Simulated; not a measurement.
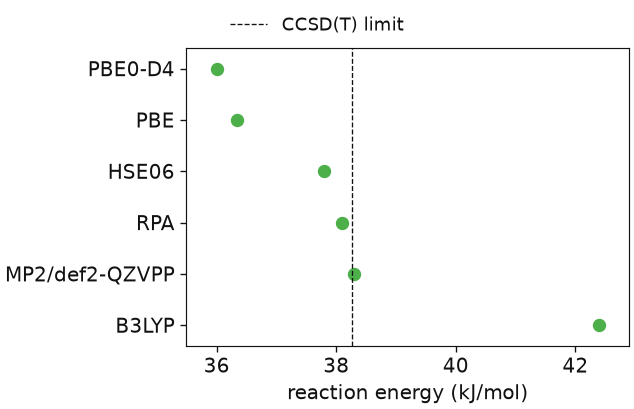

Electronic reaction energy of CH₃Cl₃Si (C[Si](Cl)(Cl)Cl) + H₂S (S) → CH₄Cl₂SSi (C[Si](S)(Cl)Cl) + HCl (Cl) (SMILES in brackets) at several levels (functionals in def2-TZVPP unless a basis is named), isolated molecules at PBE0-D4 triple-zeta geometries, minima by their frequencies, no zero-point or thermal terms. The line is frozen-core CCSD(T) at the basis limit (MP2 extrapolated from triple and quadruple zeta, plus CCSD(T) less MP2 in a smaller set). RPA holds a correlation term that converges slowly with the basis, so part of the distance to the limit is basis error. No dispersion term is added to PBE, HSE06 and B3LYP. The distance of MP2/def2-QZVPP to the limit includes basis error.

### What do zero-point energy and temperature add?

Zero-point change −0.9 kJ/mol; at 298.15 K and 1 bar the CCSD(T) limit plus thermal terms gives an enthalpy of reaction of 38.1 and a free energy of 37.1 kJ/mol (harmonic PBE0-D4 modes, ideal gas).

### Which level comes closest to the line (CCSD(T) limit), and which misses most?

Closest MP2/def2-QZVPP (38.3 kJ/mol), against 38.3 kJ/mol; farthest B3LYP (42.4 kJ/mol).
